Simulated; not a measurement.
**Geometry relaxation, with input and output: SnH$_{3}$Cl$_{3}$O (part 1 of 2)**

The run: geometry relaxation of SnH$_{3}$Cl$_{3}$O. Method and program: RKS BHLYP/def2-SVP.

The input holds or restrains some coordinates. It belongs to a series of runs on one base structure; here: pulled along the bonds that form and break, towards end B. Figures and captions count atoms from 1; the log counts them from 0 in places.

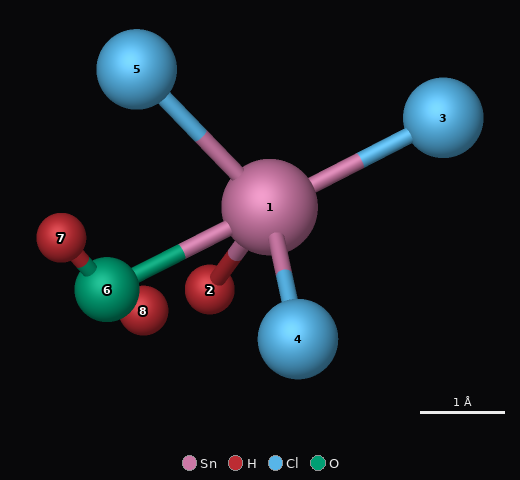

**Figure 1.** The input geometry (ball-and-stick view, seen at a tilt; atoms are numbered from 1 in the order of the input). Sticks mark near contacts. Bond lengths as drawn: Cl–Sn 2.41 Å, H–O 1.01 Å, H–Sn 2.09 Å and O–Sn 2.26 Å.

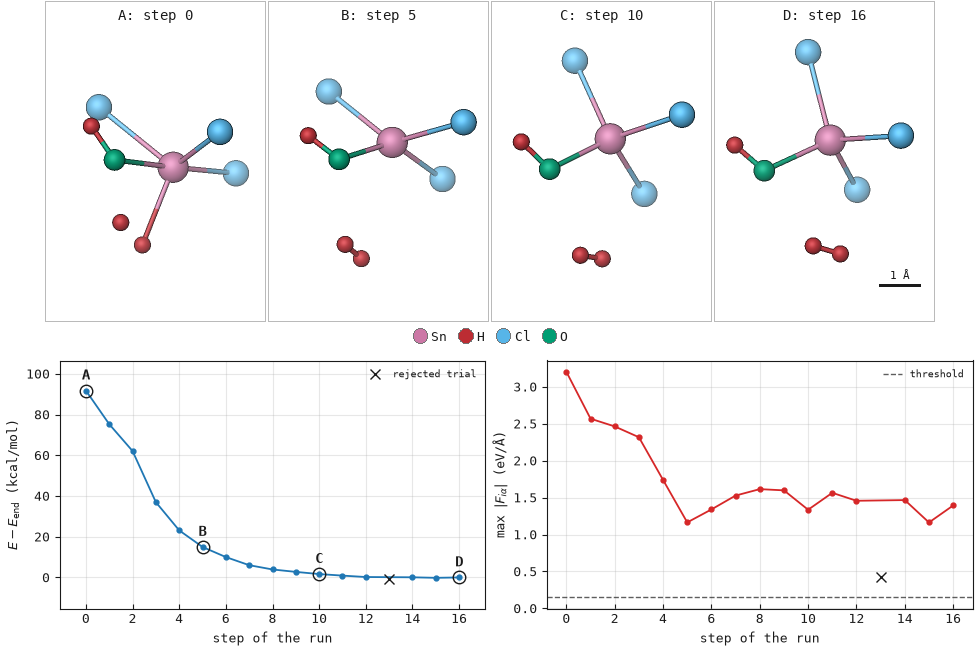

**Figure 2.** Frames of the restrained relaxation (ball-and-stick view, seen at a tilt) above the curves, on which the letters mark them (the first geometry is step 0 here and step 1 in the log).

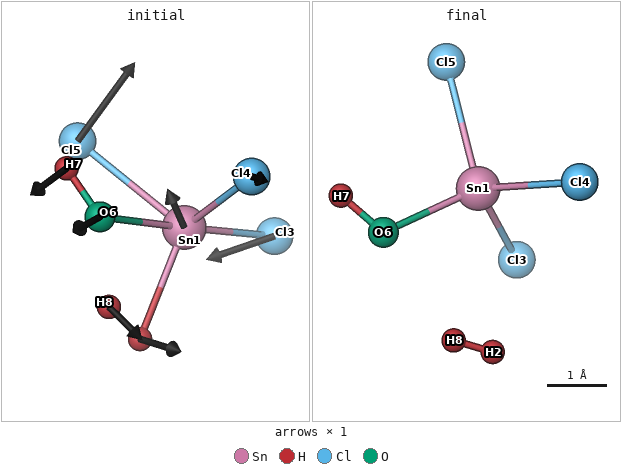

**Figure 3.** Before (left) and after (right) the restrained relaxation, at one scale (ball-and-stick view, seen at a tilt). The black arrows give the displacements, at true length. The largest move after the best rigid fit is that of Cl5, 1.68 Å. Largest moves by element: Cl 1.68 Å, H 1.03 Å, O 0.88 Å, Sn 0.76 Å. Distances before and after: Sn1–H2 2.090 → 2.943 Å, H2–H8 1.074 → 0.715 Å, Sn1–O6 2.260 → 1.955 Å, Sn1–Cl3 2.410 → 2.312 Å. New bonds form: H2–H8 (1.07 → 0.71 Å). Among the angles that change: Cl3–Sn1–O6 178.9° → 111.5°, Cl4–Sn1–O6 70.0° → 111.2°, Cl5–Sn1–O6 70.0° → 106.4°. Over 16 geometry steps the energy falls by 91.8 kcal/mol. The largest force component goes from 3.2 to 1.4 eV/Å. The line search rejected the trial step at point 13 (counted from 0) and went back. (Atoms are counted from 1 in the order of the input.)

The input and output of the run follow.

## The input
```yaml
crystal:
  periodic: [false, false, false]
  atoms:
    - { symbol: Sn, position_ang: [0.0, 0.0, 0.0] }
    - { symbol: H, position_ang: [0.0, 0.0, 2.09] }
    - { symbol: Cl, position_ang: [2.2726, 0.0, -0.8025] }
    - { symbol: Cl, position_ang: [-1.1351, 1.9666, -0.8025] }
    - { symbol: Cl, position_ang: [-1.1351, -1.9666, -0.8025] }
    - { symbol: O, position_ang: [-2.1447, 0.0, 0.7126] }
    - { symbol: H, position_ang: [-2.6898, -0.6297, 0.1413] }
    - { symbol: H, position_ang: [-1.064, 0.0, 1.9402] }
basis:
  gaussian: { orbitals: def2-SVP }
hamiltonian:
  xc: { name: BHLYP }
relax:
  f_tol: 0.15
  max_steps: 25
  restrain:
    - { distance: [0, 5], at: 1.96, k: 30.0 }
    - { distance: [7, 1], at: 0.66, k: 30.0 }
    - { distance: [0, 1], at: 2.94, k: 30.0 }
    - { distance: [7, 5], at: 2.21, k: 30.0 }
```

Launch command:
```bash
dft run input.yaml --threads 2 --pin off --max-ram 3072MiB --backend cpu --events-out ev --progress --plain --runs-dir out
```

## The program's output
```
The last accepted step is kept in [file] (removed where the run ends without a failure and the disk answers)
Engine: dft, x86_64-unknown-linux-gnu
Functional definition: BHLYP
  parameter a = 0.5
  exchange = (1 - a)*b88_x + a*exact_x
  correlation = lyp_c
1184 factors; integrals over basis functions are off by at most 5.5e-4 eV
mean field evaluation 1: about -45471.1227 eV, gradient 5.4e1 eV
mean field evaluation 2: about -45418.3517 eV, gradient 1.4e2 eV
mean field evaluation 4: about -45477.5561 eV, gradient 8.4e0 eV
mean field evaluation 8: about -45477.7778 eV, gradient 2.6e-1 eV
mean field evaluation 16: about -45477.7783 eV, gradient 5.9e-4 eV
mean field -45477.77833015 eV, -1671.2775276879 hartree, gradient 8.8e-5 eV, S^2 0.000000; 0 other end points of the search recorded, 0 dependent functions left out
the calculation of the forces begins
reference -45477.77850626 eV, -1671.2775341595 hartree; 42, 42 occupied and 67, 67 virtual orbitals, 1184 factors
relax step   1: F+E_penalty+E_count = -45477.77833015 eV  Δ(F+E_penalty+E_count) = +0.000e0 eV  max|allowed force component| = 3.203e0 eV/Å  E_restraint = 19.71491501 eV  max|allowed force component, restraints' pulls added| = 2.424e1 eV/Å  Δτ_max = 0.0000 Å  (31 SCF iters, accepted)
  distance Sn 0 - O 5 = 2.2600 Å
  distance H 7 - H 1 = 1.0745 Å
  distance Sn 0 - H 1 = 2.0900 Å
  distance H 7 - O 5 = 1.6355 Å
these checks for a lower state are left out or cut short: starts, cluster_reference, orbital_swaps, neighbouring_geometries, increment
1184 factors; integrals over basis functions are off by at most 4.5e-4 eV
mean field -45478.49381750 eV, -1671.3038213630 hartree, gradient 1.5e-5 eV, S^2 0.000000; 0 other end points of the search recorded, 0 dependent functions left out
[... from here on the field's lines of each further geometry are left out, up to the last ...]
relax step   2: F+E_penalty+E_count = -45478.49381750 eV  Δ(F+E_penalty+E_count) = -7.155e-1 eV  max|allowed force component| = 2.568e0 eV/Å  E_restraint = 7.08246436 eV  max|allowed force component, restraints' pulls added| = 1.440e1 eV/Å  Δτ_max = 0.1950 Å  (38 SCF iters, accepted)
relax step   3: F+E_penalty+E_count = -45479.06542169 eV  Δ(F+E_penalty+E_count) = -5.716e-1 eV  max|allowed force component| = 2.463e0 eV/Å  E_restraint = 1.15837440 eV  max|allowed force component, restraints' pulls added| = 7.219e0 eV/Å  Δτ_max = 0.1945 Å  (39 SCF iters, accepted)
relax step   4: F+E_penalty+E_count = -45480.15520074 eV  Δ(F+E_penalty+E_count) = -1.090e0 eV  max|allowed force component| = 2.317e0 eV/Å  E_restraint = 0.06361421 eV  max|allowed force component, restraints' pulls added| = 1.422e0 eV/Å  Δτ_max = 0.1948 Å  (31 SCF iters, accepted)
relax step   5: F+E_penalty+E_count = -45480.75520353 eV  Δ(F+E_penalty+E_count) = -6.000e-1 eV  max|allowed force component| = 1.739e0 eV/Å  E_restraint = 0.04826819 eV  max|allowed force component, restraints' pulls added| = 6.813e-1 eV/Å  Δτ_max = 0.1949 Å  (30 SCF iters, accepted)
relax step   6: F+E_penalty+E_count = -45481.10839778 eV  Δ(F+E_penalty+E_count) = -3.532e-1 eV  max|allowed force component| = 1.164e0 eV/Å  E_restraint = 0.07237716 eV  max|allowed force component, restraints' pulls added| = 1.038e0 eV/Å  Δτ_max = 0.1946 Å  (29 SCF iters, accepted)
relax step   7: F+E_penalty+E_count = -45481.32382251 eV  Δ(F+E_penalty+E_count) = -2.154e-1 eV  max|allowed force component| = 1.339e0 eV/Å  E_restraint = 0.06356813 eV  max|allowed force component, restraints' pulls added| = 6.412e-1 eV/Å  Δτ_max = 0.1952 Å  (29 SCF iters, accepted)
relax step   8: F+E_penalty+E_count = -45481.49651637 eV  Δ(F+E_penalty+E_count) = -1.727e-1 eV  max|allowed force component| = 1.527e0 eV/Å  E_restraint = 0.05215676 eV  max|allowed force component, restraints' pulls added| = 3.765e-1 eV/Å  Δτ_max = 0.1943 Å  (29 SCF iters, accepted)
relax step   9: F+E_penalty+E_count = -45481.58762310 eV  Δ(F+E_penalty+E_count) = -9.111e-2 eV  max|allowed force component| = 1.614e0 eV/Å  E_restraint = 0.04822514 eV  max|allowed force component, restraints' pulls added| = 1.782e-1 eV/Å  Δτ_max = 0.1999 Å  (30 SCF iters, accepted)
relax step  10: F+E_penalty+E_count = -45481.63929293 eV  Δ(F+E_penalty+E_count) = -5.167e-2 eV  max|allowed force component| = 1.598e0 eV/Å  E_restraint = 0.04861200 eV  max|allowed force component, restraints' pulls added| = 1.639e-1 eV/Å  Δτ_max = 0.2000 Å  (30 SCF iters, accepted)
relax step  11: F+E_penalty+E_count = -45481.68573237 eV  Δ(F+E_penalty+E_count) = -4.644e-2 eV  max|allowed force component| = 1.335e0 eV/Å  E_restraint = 0.08861543 eV  max|allowed force component, restraints' pulls added| = 9.992e-1 eV/Å  Δτ_max = 0.1982 Å  (30 SCF iters, accepted)
relax step  12: F+E_penalty+E_count = -45481.71847093 eV  Δ(F+E_penalty+E_count) = -3.274e-2 eV  max|allowed force component| = 1.565e0 eV/Å  E_restraint = 0.04829816 eV  max|allowed force component, restraints' pulls added| = 1.674e-1 eV/Å  Δτ_max = 0.2000 Å  (29 SCF iters, accepted)
relax step  13: F+E_penalty+E_count = -45481.74846741 eV  Δ(F+E_penalty+E_count) = -3.000e-2 eV  max|allowed force component| = 1.457e0 eV/Å  E_restraint = 0.04979345 eV  max|allowed force component, restraints' pulls added| = 1.799e-1 eV/Å  Δτ_max = 0.1993 Å  (29 SCF iters, accepted)
relax step  14: F+E_penalty+E_count = -45481.78022979 eV  Δ(F+E_penalty+E_count) = -3.176e-2 eV  max|allowed force component| = 4.303e-1 eV/Å  E_restraint = 0.10127750 eV  max|allowed force component, restraints' pulls added| = 1.814e0 eV/Å  Δτ_max = 0.1950 Å  (28 SCF iters, rejected (line search))
relax step  15: F+E_penalty+E_count = -45481.75449431 eV  Δ(F+E_penalty+E_count) = -6.027e-3 eV  max|allowed force component| = 1.466e0 eV/Å  E_restraint = 0.04763780 eV  max|allowed force component, restraints' pulls added| = 9.277e-2 eV/Å  Δτ_max = 0.0973 Å  (28 SCF iters, accepted)
relax step  16: F+E_penalty+E_count = -45481.76560986 eV  Δ(F+E_penalty+E_count) = -1.112e-2 eV  max|allowed force component| = 1.163e0 eV/Å  E_restraint = 0.05679264 eV  max|allowed force component, restraints' pulls added| = 4.452e-1 eV/Å  Δτ_max = 0.0973 Å  (29 SCF iters, accepted)
the calculation of the forces begins
reference -45481.75774503 eV, -1671.4237684870 hartree; 42, 42 occupied and 67, 67 virtual orbitals, 1185 factors
relax step  17: F+E_penalty+E_count = -45481.75757164 eV  Δ(F+E_penalty+E_count) = +8.038e-3 eV  max|allowed force component| = 1.393e0 eV/Å  E_restraint = 0.04542232 eV  max|allowed force component, restraints' pulls added| = 9.640e-3 eV/Å  Δτ_max = 0.0522 Å  (29 SCF iters, accepted)
  distance Sn 0 - O 5 = 1.9552 Å
  distance H 7 - H 1 = 0.7146 Å
  distance Sn 0 - H 1 = 2.9431 Å
  distance H 7 - O 5 = 2.2144 Å
1185 factors; integrals over basis functions are off by at most 2.3e-4 eV
mean field -45481.75757164 eV, -1671.4237621152 hartree, gradient 1.6e-5 eV, S^2 0.000000; 1 other end points of the search recorded, 0 dependent functions left out
the calculation of the forces begins
reference -45481.75774503 eV, -1671.4237684870 hartree; 42, 42 occupied and 67, 67 virtual orbitals, 1185 factors
Total energy: -45481.75774503 eV, -1671.4237684870 hartree
Atom 0 at    -0.562108    -0.211953    -0.441388 Å, force    -0.111542    -0.083175     0.020875 eV/Å
Atom 1 at    -0.052889     1.040081     2.173026 Å, force     1.393087     0.910883    -0.116881 eV/Å
Atom 2 at     1.581946    -0.843937     0.148183 Å, force    -0.000878    -0.001170    -0.001092 eV/Å
Atom 3 at    -0.616957     2.046972    -0.930318 Å, force     0.002648     0.002104     0.001542 eV/Å
Atom 4 at    -1.195270    -1.404868    -2.333265 Å, force    -0.002025     0.004345    -0.002079 eV/Å
Atom 5 at    -1.853094    -0.665694     0.955121 Å, force     0.029913    -0.040474    -0.179635 eV/Å
Atom 6 at    -2.544353    -1.252747     0.646216 Å, force    -0.000891    -0.006196    -0.000300 eV/Å
Atom 7 at    -0.653374     0.662446     2.259024 Å, force    -1.310314    -0.786317     0.277570 eV/Å
Dipole moment:    -0.235087    -0.154947     0.023971 e Å
```

## Trajectory as extended XYZ (Å, eV, eV/Å), 17 frames, from step=1 to step=17
```
8
Properties=species:S:1:pos:R:3:forces:R:3 step=1 energy=-45477.77833
Sn    0.0000    0.0000    0.0000   -3.2031   0.4900  -0.8754
H     0.0000    0.0000    2.0900   -1.7592   0.0987  -0.7432
Cl    2.2726    0.0000   -0.8025   -1.0979  -0.0528   0.7350
Cl   -1.1351    1.9666   -0.8025    1.6305   0.1490  -0.4267
Cl   -1.1351   -1.9666   -0.8025    1.5770  -0.6266  -0.6694
O    -2.1447    0.0000    0.7126    1.0535  -0.7719   0.9477
H    -2.6898   -0.6297    0.1413    1.2627   1.2353   1.9581
H    -1.0640    0.0000    1.9402    0.5364  -0.5217  -0.9260
```

The BHLYP/def2-SVP relaxation behind this (8 atoms in its input) took 33 s (wall time) on 2 threads of AMD EPYC 9R45 (Zen 5), with a peak memory of 0.31 GiB. The host was shared, and the program was a development build.
